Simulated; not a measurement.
C3H8OZn

```yaml
atoms:
  - { symbol: Zn, position_ang: [-0.5139, 0.0240, -0.3115] }
  - { symbol: C, position_ang: [1.2246, -0.4698, 0.8208] }
  - { symbol: C, position_ang: [-2.0091, -0.9682, -1.0586] }
  - { symbol: O, position_ang: [-0.0746, 1.9764, -0.3408] }
  - { symbol: C, position_ang: [0.9662, 1.6415, 0.3149] }
  - { symbol: H, position_ang: [0.6910, -0.8959, 1.6775] }
  - { symbol: H, position_ang: [1.5132, -1.2818, 0.1423] }
  - { symbol: H, position_ang: [2.1481, -0.0369, 1.1977] }
  - { symbol: H, position_ang: [-2.9386, -0.4137, -0.9155] }
  - { symbol: H, position_ang: [-2.1092, -1.9504, -0.5934] }
  - { symbol: H, position_ang: [-1.8607, -1.1091, -2.1319] }
  - { symbol: H, position_ang: [1.9407, 1.6253, -0.1919] }
  - { symbol: H, position_ang: [1.0225, 1.8583, 1.3904] }
```

A transition-state structure; geometry: PBE0-D4/def2-TZVP.

These are results of an electronic-structure code, RKS PBE0-D4/def2-TZVPP, not measurements.

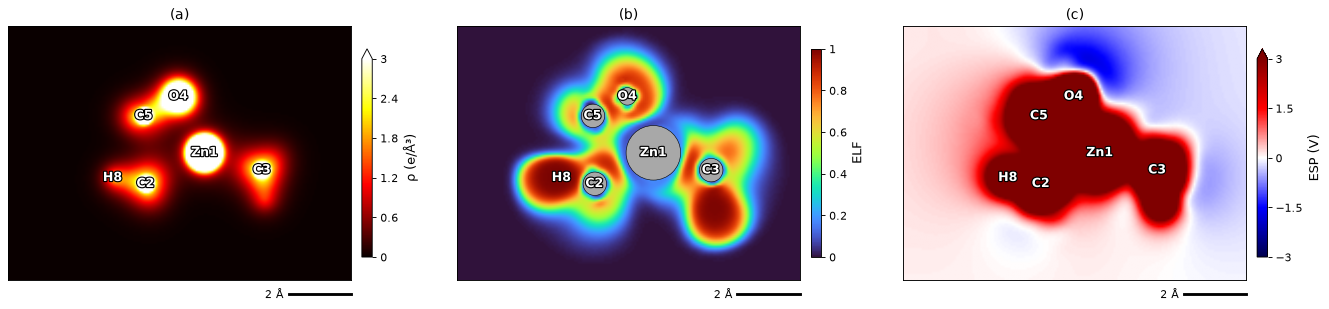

Figure 1. (a) total electron density; (b) electron localisation function; (c) molecular electrostatic potential on the plane of atoms C3, Zn1 and C5. Grey discs cover the atomic cores in the ELF map.

Q: Read the bonding off the picture.

A: Atoms in the plane: Zn, C, O and H. C–O (1.27 Å): ρ at the midpoint is about 2.9 e/Å³; the ELF peaks at about 0.85 between the atoms (a polar covalent bond). C–Zn (1.94 Å): ρ is about 0.76 e/Å³ halfway; the ELF peaks at about 0.90 in the valence shell of C, 0.7 Å from its nucleus, and is about 0.40 at the midpoint. Zn–O (2.00 Å): ρ at the midpoint is about 0.51 e/Å³; the ELF peaks at about 0.80 in the valence shell of O, 0.6 Å from its nucleus, and is about 0.10 at the midpoint. C–H (1.09 Å): ρ is about 2 e/Å³ halfway; the ELF climbs to about 1 towards the hydrogen, as it does in any bond to H; a covalent bond by its length. C–Zn (2.13 Å): the density is about 0.48 e/Å³ at the midpoint; the ELF peaks at about 0.85 in the valence shell of C, 0.7 Å from its nucleus, and is about 0.30 at the midpoint. The ELF also peaks beside O4, away from the bonds: lone-pair regions. In this plane, outside the dense part of the molecule, the potential is most negative (−1.7 V) near O4.

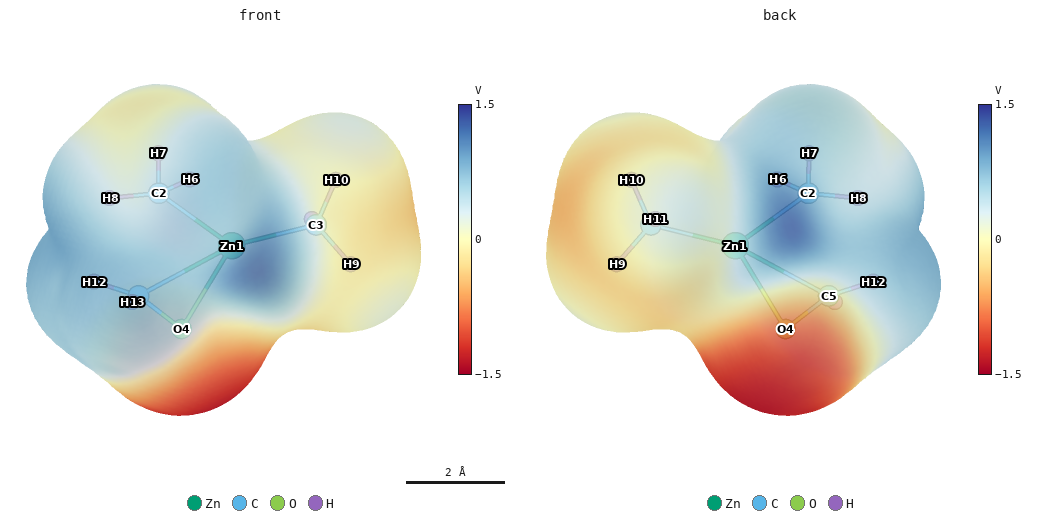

Figure 2. The molecular electrostatic potential painted on the density surface at 0.001 e/bohr³, seen from the front and from behind; the colour scale runs from red (negative) to blue (positive).

Q: Where is the surface potential most negative and most positive?

A: The most negative region (about −1.4 V) lies over O4, the most positive (about +1.2 V) over Zn1. O4 is a likely acceptor of a hydrogen bond.

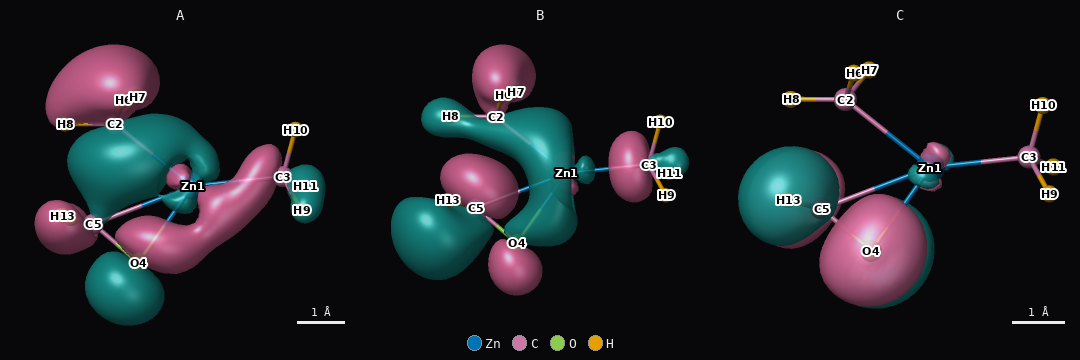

Figure 3. Three frontier orbitals at ±0.08 Å⁻³ᐟ² (teal and pink are the two phases), in no order.

Q: Order the three orbitals by energy and name them.

A: C is the HOMO−1 (−7.65 eV). Its weight (Hirshfeld) is mainly on O4 (about 65 %), C5 (about 15 %), H12 (about 10 %) and H13 (about 10 %). A is the HOMO (−7.08 eV). Its weight (Hirshfeld) is mainly on C2 (about 35 %), O4 (about 25 %), Zn1 (about 15 %) and C5 (about 10 %). B is the LUMO (−0.75 eV). It lies mainly on C5 (about 40 %), Zn1 (about 10 %), O4 (about 10 %) and C2 (about 10 %).

Q: What is the HOMO–LUMO gap?

A: 6.33 eV between the orbital energies.

The PBE0-D4/def2-TZVPP run behind this (13 atoms in its input) took 4.3 s of wall time on 4 threads of AMD EPYC 7R13. Command: `dft run in.yaml --threads 4 --pin off --events-out ev --progress --plain --max-ram 66560MiB --backend cpu`. The host was shared, and the program was a development build.
